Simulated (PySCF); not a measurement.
# CH10B2NP: core binding energies at several levels of theory, part 2 of 4

PySCF 2.14.0. Atoms count from 0.

## (5) X-ray photoelectron lines: PBE0, X2C

The job: settings as JSON, then the geometry in Å.

```
{"job": {"kind": "xps", "xc": "PBE0"}, "charge": 0, "multiplicity": 1}
B     -1.996925     1.497421     0.274243
N     -1.522834     0.240267    -0.058746
C     -0.862465    -0.182755    -1.287190
B      0.673474    -0.640081    -1.073700
P      1.634556     0.852703    -0.267290
H     -2.478325     1.676105     1.371431
H     -1.902682     2.396926    -0.535247
H     -1.581146    -0.501593     0.632505
H     -1.413472    -1.033151    -1.730393
H     -0.953714     0.641561    -2.013305
H      1.309296    -0.838900    -2.101105
H      0.841877    -1.526483    -0.242263
H      3.033716     0.684061    -0.136289
H      1.587738     2.107610    -0.924781
H      1.301909     1.253022     1.048858
```

Method: delta-SCF UKS PBE0, pcX-2 on the ionised atom, pcseg-1 elsewhere, spin-free X2C.

Standard output:

```text
ground state, core basis on atom 0 (B), 155 functions
  cycle   1  E = -490.32157841  |g| = 3.89e-01
  cycle   2  E = -490.32104867  |g| = 4.09e-01
  cycle   3  E = -490.37377102  |g| = 8.67e-02
  cycle   4  E = -490.37548603  |g| = 2.84e-02
  cycle   5  E = -490.37566344  |g| = 8.47e-03
  cycle   6  E = -490.37567981  |g| = 1.59e-03
  cycle   7  E = -490.37568055  |g| = 3.22e-04
  E(ground) = -490.37586663 Eh
hole in B 1s of atom 0
  cycle   1  E = -482.81141724  |g| = 1.17e+00
  cycle   2  E = -481.70209553  |g| = 1.61e+00
  cycle   3  E = -483.10122400  |g| = 4.32e-01
  cycle   4  E = -483.21668311  |g| = 1.45e-01
  cycle   5  E = -483.22912147  |g| = 5.34e-02
  cycle   6  E = -483.23082066  |g| = 2.27e-02
  cycle   7  E = -483.23117909  |g| = 9.62e-03
  cycle   8  E = -483.23136824  |g| = 7.35e-03
  cycle   9  E = -483.23159612  |g| = 4.63e-03
  cycle  10  E = -483.23178109  |g| = 1.52e-03
  cycle  11  E = -483.23178754  |g| = 4.23e-04
  E(ion) = -483.23195291 Eh   <S^2> = 0.8429   hole on atom = 1.000   binding energy = 194.396 eV
ground state, core basis on atom 1 (N), 155 functions
  cycle   1  E = -490.39188012  |g| = 7.34e-02
  cycle   2  E = -490.39179192  |g| = 2.76e-02
  cycle   3  E = -490.39172277  |g| = 3.33e-02
  cycle   4  E = -490.39195437  |g| = 1.52e-03
  cycle   5  E = -490.39195504  |g| = 1.47e-04
  E(ground) = -490.39188897 Eh
hole in N 1s of atom 1
  cycle   1  E = -474.83005564  |g| = 1.88e+00
  cycle   2  E = -474.38545669  |g| = 1.96e+00
  cycle   3  E = -475.50682895  |g| = 2.90e-01
  cycle   4  E = -475.53497545  |g| = 6.33e-02
  cycle   5  E = -475.53671156  |g| = 1.88e-02
  cycle   6  E = -475.53689547  |g| = 3.35e-03
  cycle   7  E = -475.53690294  |g| = 1.44e-03
  cycle   8  E = -475.53690489  |g| = 6.23e-04
  cycle   9  E = -475.53690409  |g| = 2.26e-04
  E(ion) = -475.53681679 Eh   <S^2> = 0.7619   hole on atom = 1.000   binding energy = 404.227 eV
ground state, core basis on atom 2 (C), 155 functions
  cycle   1  E = -490.38128741  |g| = 6.15e-02
  cycle   2  E = -490.38115845  |g| = 3.41e-02
  cycle   3  E = -490.38124166  |g| = 2.74e-02
  cycle   4  E = -490.38139869  |g| = 3.43e-03
  cycle   5  E = -490.38140151  |g| = 2.06e-04
  E(ground) = -490.38119544 Eh
hole in C 1s of atom 2
  cycle   1  E = -479.16185284  |g| = 1.52e+00
  cycle   2  E = -478.61019997  |g| = 1.74e+00
  cycle   3  E = -479.69026038  |g| = 2.80e-01
  cycle   4  E = -479.72201277  |g| = 8.48e-02
  cycle   5  E = -479.72502204  |g| = 3.71e-02
  cycle   6  E = -479.72559025  |g| = 7.06e-03
  cycle   7  E = -479.72561805  |g| = 1.92e-03
  cycle   8  E = -479.72562217  |g| = 9.23e-04
  cycle   9  E = -479.72562344  |g| = 3.16e-04
  E(ion) = -479.72542757 Eh   <S^2> = 0.7636   hole on atom = 1.000   binding energy = 289.958 eV
ground state, core basis on atom 3 (B), 155 functions
  cycle   1  E = -490.37422949  |g| = 4.57e-02
  cycle   2  E = -490.37422806  |g| = 1.32e-02
  cycle   3  E = -490.37422788  |g| = 1.31e-02
  cycle   4  E = -490.37427183  |g| = 2.37e-03
  cycle   5  E = -490.37427310  |g| = 1.99e-04
  E(ground) = -490.37442050 Eh
hole in B 1s of atom 3
  cycle   1  E = -482.82823508  |g| = 1.19e+00
  cycle   2  E = -482.48504602  |g| = 1.30e+00
  cycle   3  E = -483.23495132  |g| = 2.24e-01
  cycle   4  E = -483.26166053  |g| = 5.36e-02
  cycle   5  E = -483.26290478  |g| = 2.40e-02
  cycle   6  E = -483.26315404  |g| = 5.40e-03
  cycle   7  E = -483.26317070  |g| = 2.02e-03
  cycle   8  E = -483.26317449  |g| = 8.85e-04
  cycle   9  E = -483.26317705  |g| = 3.80e-04
  E(ion) = -483.26333578 Eh   <S^2> = 0.7645   hole on atom = 1.000   binding energy = 193.502 eV
ground state, core basis on atom 4 (P), 166 functions
  cycle   1  E = -490.47707760  |g| = 2.42e-01
  cycle   2  E = -490.47715582  |g| = 2.63e-02
  cycle   3  E = -490.47717161  |g| = 1.60e-02
  cycle   4  E = -490.47720961  |g| = 3.10e-03
  cycle   5  E = -490.47721364  |g| = 6.13e-04
  cycle   6  E = -490.47721288  |g| = 1.35e-04
  E(ground) = -490.47721096 Eh
hole in P 1s of atom 4
  cycle   1  E = -410.35450009  |g| = 4.76e+00
  cycle   2  E = -409.66772545  |g| = 2.38e+00
  cycle   3  E = -410.62129863  |g| = 1.18e+00
  cycle   4  E = -411.44723774  |g| = 2.83e-01
  cycle   5  E = -411.46520579  |g| = 2.13e-01
  cycle   6  E = -411.48637048  |g| = 2.75e-02
  cycle   7  E = -411.48674050  |g| = 1.08e-02
  cycle   8  E = -411.48679961  |g| = 2.91e-03
  cycle   9  E = -411.48680434  |g| = 7.37e-04
  cycle  10  E = -411.48680521  |g| = 2.18e-04
  E(ion) = -411.48676088 Eh   <S^2> = 0.7518   hole on atom = 1.000   binding energy = 2149.440 eV
hole in P 2p of atom 4
  cycle   1  E = -485.02912793  |g| = 1.37e+00
  cycle   2  E = -484.73610897  |g| = 1.27e+00
  cycle   3  E = -485.33429034  |g| = 3.14e-01
  cycle   4  E = -485.39461263  |g| = 1.21e-01
  cycle   5  E = -485.40045912  |g| = 6.15e-02
  cycle   6  E = -485.40229035  |g| = 1.22e-02
  cycle   7  E = -485.40235852  |g| = 2.88e-03
  cycle   8  E = -485.40236393  |g| = 7.45e-04
  cycle   9  E = -485.40236520  |g| = 2.55e-04
  E(ion) = -485.40230757 Eh   <S^2> = 0.7526   hole on atom = 1.002   binding energy = 138.095 eV
  2p3/2 = 137.864 eV   2p1/2 = 138.747 eV
```

Wall time 30 s (1 thread of Intel Xeon 6975P-C, shared host); peak memory 0.65 GiB.

Binding energies by hole, beside the orbital energy of the ground state; the difference holds orbital relaxation and, for a density functional, its self-interaction error:

| hole | stands for | environment | ΔSCF (eV; 2p as the shell's mean) | −ε (eV) | ⟨S²⟩ |
| --- | --- | --- | --- | --- | --- |
| B1s on B0 | B0 | boron bonded to N, 2 H | 194.40 | 183.7 | 0.843 |
| N1s on N1 | N1 | nitrogen bonded to C, B, H | 404.23 | 391.6 | 0.762 |
| C1s on C2 | C2 | sp3 CH2 bonded to B and N | 289.96 | 278.3 | 0.764 |
| B1s on B3 | B3 | boron bonded to C, P, 2 H | 193.50 | 183.2 | 0.765 |
| P1s on P4 | P4 | phosphorus bonded to B, 3 H | 2149.44 | 2108.1 | 0.752 |
| P2p on P4 | P4 | phosphorus bonded to B, 3 H | 138.16 | 130.6 | 0.753 |

With the spin-orbit splitting: P4 2p3/2 137.86, 2p1/2 138.75 eV. The table gives each 2p level as the mean over the whole 2p shell (two parts 2p3/2, one part 2p1/2), which differs a little from the single hole in the log.

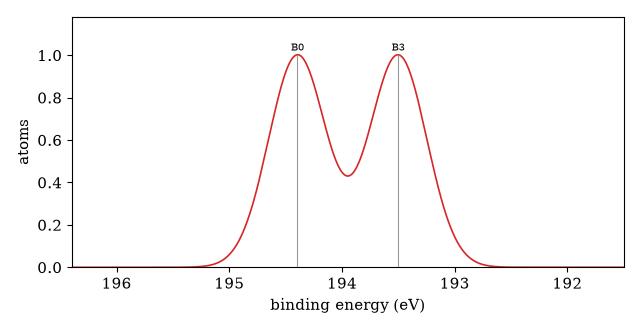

The B1s photoelectron lines, weighted by the number of atoms. Lines are broadened to a width of 0.60 eV (Gaussian).

## (6) Core-electron binding energies: PBE, X2C

Same as in step 5 but for these lines:

```diff
@@ -1,2 +1,2 @@
-{"job": {"kind": "xps", "xc": "PBE0"}, "charge": 0, "multiplicity": 1}
+{"job": {"kind": "xps", "xc": "PBE"}, "charge": 0, "multiplicity": 1}
 B     -1.996925     1.497421     0.274243
```

With the program's defaults for keys left out, this is: delta-SCF UKS PBE, pcX-2 on the ionised atom, pcseg-1 elsewhere, spin-free X2C.

Standard output:

```text
ground state, core basis on atom 0 (B), 155 functions
  cycle   1  E = -490.22178730  |g| = 5.18e-01
  cycle   2  E = -490.07825653  |g| = 8.41e-01
  cycle   3  E = -490.30756039  |g| = 1.91e-01
  cycle   4  E = -490.31695590  |g| = 6.15e-02
  cycle   5  E = -490.31771559  |g| = 2.42e-02
  cycle   6  E = -490.31785980  |g| = 5.05e-03
  cycle   7  E = -490.31786613  |g| = 7.95e-04
  cycle   8  E = -490.31786647  |g| = 2.70e-04
  E(ground) = -490.31812626 Eh
hole in B 1s of atom 0
  cycle   1  E = -482.76562308  |g| = 1.18e+00
  cycle   2  E = -480.64687047  |g| = 1.94e+00
  cycle   3  E = -482.95287010  |g| = 6.03e-01
  cycle   4  E = -483.13476615  |g| = 3.31e-01
  cycle   5  E = -483.15631106  |g| = 2.63e-01
  cycle   6  E = -483.18734506  |g| = 7.58e-02
  cycle   7  E = -483.19087611  |g| = 1.61e-02
  cycle   8  E = -483.19102405  |g| = 6.13e-03
  cycle   9  E = -483.19106205  |g| = 2.34e-03
  cycle  10  E = -483.19107616  |g| = 1.16e-03
  cycle  11  E = -483.19108075  |g| = 4.84e-04
  E(ion) = -483.19130656 Eh   <S^2> = 0.8030   hole on atom = 1.000   binding energy = 193.931 eV
ground state, core basis on atom 1 (N), 155 functions
  cycle   1  E = -490.33334881  |g| = 9.24e-02
  cycle   2  E = -490.33291320  |g| = 5.15e-02
  cycle   3  E = -490.33238338  |g| = 7.14e-02
  cycle   4  E = -490.33347506  |g| = 7.28e-03
  cycle   5  E = -490.33349328  |g| = 6.57e-04
  cycle   6  E = -490.33349274  |g| = 2.73e-04
  E(ground) = -490.33340510 Eh
hole in N 1s of atom 1
  cycle   1  E = -474.78053372  |g| = 1.89e+00
  cycle   2  E = -473.55833537  |g| = 2.45e+00
  cycle   3  E = -475.40651478  |g| = 4.38e-01
  cycle   4  E = -475.46411706  |g| = 2.05e-01
  cycle   5  E = -475.48538292  |g| = 6.41e-02
  cycle   6  E = -475.48725026  |g| = 8.62e-03
  cycle   7  E = -475.48728478  |g| = 3.78e-03
  cycle   8  E = -475.48729412  |g| = 9.22e-04
  cycle   9  E = -475.48729436  |g| = 2.54e-04
  E(ion) = -475.48718239 Eh   <S^2> = 0.7597   hole on atom = 1.000   binding energy = 403.986 eV
ground state, core basis on atom 2 (C), 155 functions
  cycle   1  E = -490.32319995  |g| = 7.58e-02
  cycle   2  E = -490.32272243  |g| = 5.37e-02
  cycle   3  E = -490.32267426  |g| = 5.51e-02
  cycle   4  E = -490.32332088  |g| = 1.07e-02
  cycle   5  E = -490.32335153  |g| = 6.71e-04
  cycle   6  E = -490.32335249  |g| = 2.09e-04
  E(ground) = -490.32307279 Eh
hole in C 1s of atom 2
  cycle   1  E = -479.11398552  |g| = 1.53e+00
  cycle   2  E = -477.43107180  |g| = 2.40e+00
  cycle   3  E = -479.53887626  |g| = 5.22e-01
  cycle   4  E = -479.58324958  |g| = 4.63e-01
  cycle   5  E = -479.67597363  |g| = 9.03e-02
  cycle   6  E = -479.67943854  |g| = 2.64e-02
  cycle   7  E = -479.67984481  |g| = 5.21e-03
  cycle   8  E = -479.67985927  |g| = 1.86e-03
  cycle   9  E = -479.67986144  |g| = 3.48e-04
  E(ion) = -479.67960330 Eh   <S^2> = 0.7611   hole on atom = 1.000   binding energy = 289.624 eV
ground state, core basis on atom 3 (B), 155 functions
  cycle   1  E = -490.31597715  |g| = 5.62e-02
  cycle   2  E = -490.31594596  |g| = 1.64e-02
  cycle   3  E = -490.31587789  |g| = 2.29e-02
  cycle   4  E = -490.31601212  |g| = 5.64e-03
  cycle   5  E = -490.31601985  |g| = 5.74e-04
  cycle   6  E = -490.31602002  |g| = 1.54e-04
  E(ground) = -490.31620741 Eh
hole in B 1s of atom 3
  cycle   1  E = -482.77610204  |g| = 1.19e+00
  cycle   2  E = -480.78431041  |g| = 2.09e+00
  cycle   3  E = -483.11915713  |g| = 3.63e-01
  cycle   4  E = -483.18827413  |g| = 2.01e-01
  cycle   5  E = -483.21083399  |g| = 8.77e-02
  cycle   6  E = -483.21376738  |g| = 3.98e-02
  cycle   7  E = -483.21451492  |g| = 6.02e-03
  cycle   8  E = -483.21452879  |g| = 2.46e-03
  cycle   9  E = -483.21453256  |g| = 6.04e-04
  cycle  10  E = -483.21453345  |g| = 1.84e-04
  E(ion) = -483.21474015 Eh   <S^2> = 0.7627   hole on atom = 1.000   binding energy = 193.241 eV
ground state, core basis on atom 4 (P), 166 functions
  cycle   1  E = -490.41978720  |g| = 3.10e-01
  cycle   2  E = -490.41984656  |g| = 4.36e-02
  cycle   3  E = -490.41980208  |g| = 3.45e-02
  cycle   4  E = -490.41999371  |g| = 8.86e-03
  cycle   5  E = -490.42001588  |g| = 3.14e-03
  cycle   6  E = -490.42001730  |g| = 5.05e-04
  cycle   7  E = -490.42001773  |g| = 1.75e-04
  E(ground) = -490.41998831 Eh
hole in P 1s of atom 4
  cycle   1  E = -410.33659759  |g| = 4.79e+00
  cycle   2  E = -405.95237967  |g| = 3.21e+00
  cycle   3  E = -387.27595454  |g| = 3.72e+00
  cycle   4  E = -411.29511497  |g| = 5.22e-01
  cycle   5  E = -411.07220799  |g| = 7.81e-01
  cycle   6  E = -411.46438260  |g| = 1.50e-01
  cycle   7  E = -411.47559752  |g| = 7.64e-02
  cycle   8  E = -411.47799947  |g| = 3.41e-02
  cycle   9  E = -411.47878401  |g| = 7.79e-03
  cycle  10  E = -411.47881613  |g| = 2.66e-03
  cycle  11  E = -411.47881974  |g| = 7.55e-04
  cycle  12  E = -411.47881839  |g| = 1.49e-04
  E(ion) = -411.47874098 Eh   <S^2> = 0.7514   hole on atom = 1.000   binding energy = 2148.101 eV
hole in P 2p of atom 4
  cycle   1  E = -484.98476954  |g| = 1.38e+00
  cycle   2  E = -480.61756368  |g| = 2.36e+00
  cycle   3  E = -484.68449764  |g| = 9.85e-01
  cycle   4  E = -485.31394886  |g| = 2.42e-01
  cycle   5  E = -485.31434920  |g| = 2.89e-01
  cycle   6  E = -485.36080613  |g| = 4.78e-02
  cycle   7  E = -485.36173223  |g| = 2.14e-02
  cycle   8  E = -485.36199789  |g| = 3.92e-03
  cycle   9  E = -485.36200671  |g| = 1.22e-03
  cycle  10  E = -485.36200810  |g| = 3.04e-04
  E(ion) = -485.36191182 Eh   <S^2> = 0.7516   hole on atom = 1.002   binding energy = 137.637 eV
  2p3/2 = 137.413 eV   2p1/2 = 138.305 eV
```

It took 18 s on 1 thread of Intel Xeon 6975P-C, shared host; peak memory 0.58 GiB.

Binding energies by hole, beside the orbital energy of the ground state; the difference holds orbital relaxation and, for a density functional, its self-interaction error:

| hole | stands for | environment | ΔSCF (eV; 2p as the shell's mean) | −ε (eV) | ⟨S²⟩ |
| --- | --- | --- | --- | --- | --- |
| B1s on B0 | B0 | boron bonded to N, 2 H | 193.93 | 176.1 | 0.803 |
| N1s on N1 | N1 | nitrogen bonded to C, B, H | 403.99 | 380.8 | 0.760 |
| C1s on C2 | C2 | sp3 CH2 bonded to B and N | 289.62 | 269.1 | 0.761 |
| B1s on B3 | B3 | boron bonded to C, P, 2 H | 193.24 | 175.8 | 0.763 |
| P1s on P4 | P4 | phosphorus bonded to B, 3 H | 2148.10 | 2083.0 | 0.751 |
| P2p on P4 | P4 | phosphorus bonded to B, 3 H | 137.71 | 124.4 | 0.752 |

With the spin-orbit splitting: P4 2p3/2 137.41, 2p1/2 138.30 eV. The table gives each 2p level as the mean over the whole 2p shell (two parts 2p3/2, one part 2p1/2), which differs a little from the single hole in the log.

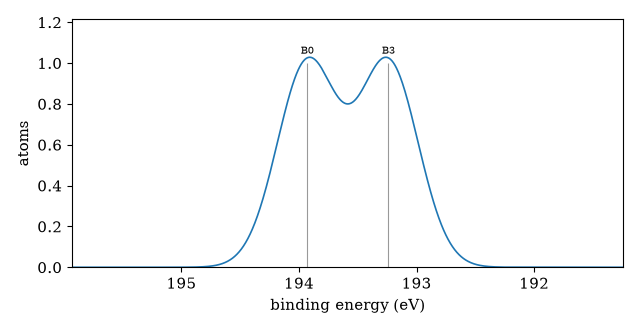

The B1s photoelectron lines, weighted by the number of atoms. Lines are broadened to a width of 0.60 eV (Gaussian).

(Continued in part 3 of 4.)
